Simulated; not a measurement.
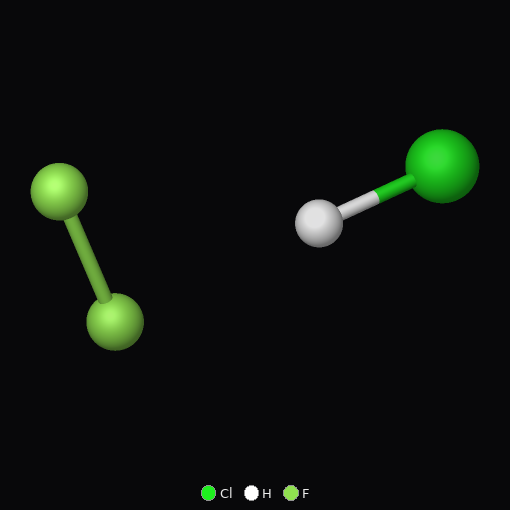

The geometry was computed by an optimisation with PBE-D4/def2-SVP. No frequency run is at hand to confirm it as a minimum. Properties computed with RKS PBE-D4/def2-SVP.

Give the dipole moment at this level.

Answer. 1.71 D.

The run behind this (4 atoms in its input) took 4.1 s of wall time on 2 threads of Arm Neoverse V1. The host was shared with other jobs. The program was a development build.
